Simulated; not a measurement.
# Run report: ZnO, single-point calculation

System: ZnO (Pm-3m, 2 atoms in the cell).
Method: DFT, r2SCAN, plane waves, PAW, spin-orbit coupling.

The structure was built on a prototype by a generator. The geometry comes from this level: r2SCAN.

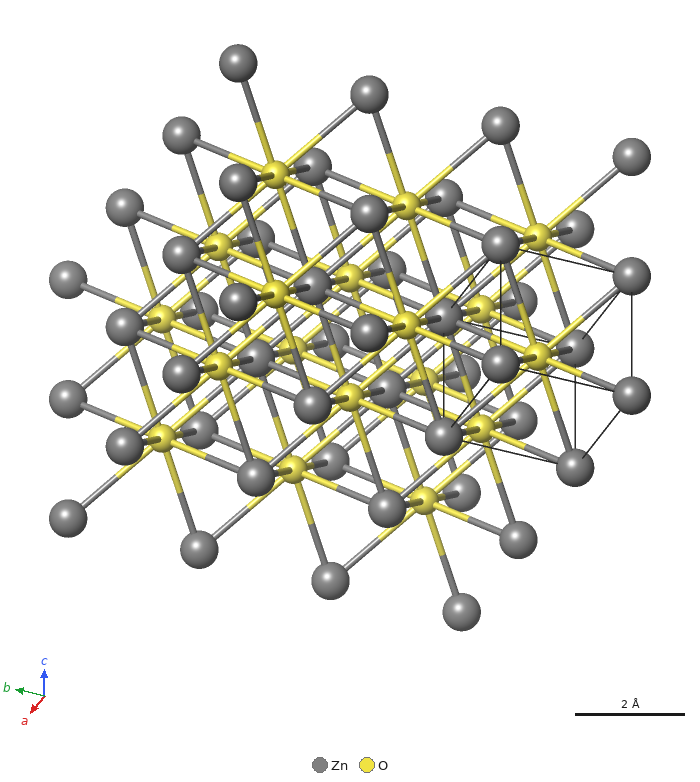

Fig. 1: The input geometry (ball-and-stick view of the cell of the calculation, repeated 3 × 3 × 2, seen at an oblique angle).

**The input**
```yaml
crystal:
  lattice:
    - [2.6461709623, 0.0, 0.0]
    - [0.0, 2.6461709623, 0.0]
    - [0.0, 0.0, 2.6461709623]
  atoms:
    - { symbol: Zn, position: [0.0, 0.0, 0.0] }
    - { symbol: O, position: [0.5, 0.5, 0.5] }
kpoints:
  mp_grid: { grid: [6, 6, 6] }
hamiltonian:
  xc: r2scan
scf:
  occupations: { method: fermi_dirac, width: 0.02 }
  n_extra_bands: 4
output:
  forces: true
  stress: true
  eigenvalues: true
magnetization:
  spin_orbit: true
```

Launch command:
```bash
dft run input.yaml --threads 4 --pin off --max-ram 3686MiB --backend cpu --events-out ev --progress --plain --runs-dir out
```

**The program's output**
```
Error: inconsistent input (magnetization.spin_orbit, magnetization.noncollinear): true requires noncollinear: true — spin–orbit coupling acts on 2-spinor wavefunctions; set both flags
```

**What the run reported**

| quantity | value |
| --- | --- |
| outcome | refused by the program |
| space group (tolerance 0.01 Å) | Pm-3m (221) |
| hardware | 4 threads of Intel Xeon (Sapphire Rapids), 256 GiB of memory available, shared host |

**Diagnosis**

Some settings of this run were drawn to be unusual or wrong. The program refused the input: “inconsistent input (magnetization.spin_orbit, magnetization.noncollinear): true requires noncollinear: true — spin–orbit coupling acts on 2-spinor wavefunctions; set both flags”

The run behind this (2 atoms in its input) lasted 0.03 s of wall time on 4 threads of Intel Xeon Platinum 8488C (Sapphire Rapids). The machine was shared, so the time is rough. The program was a development build.
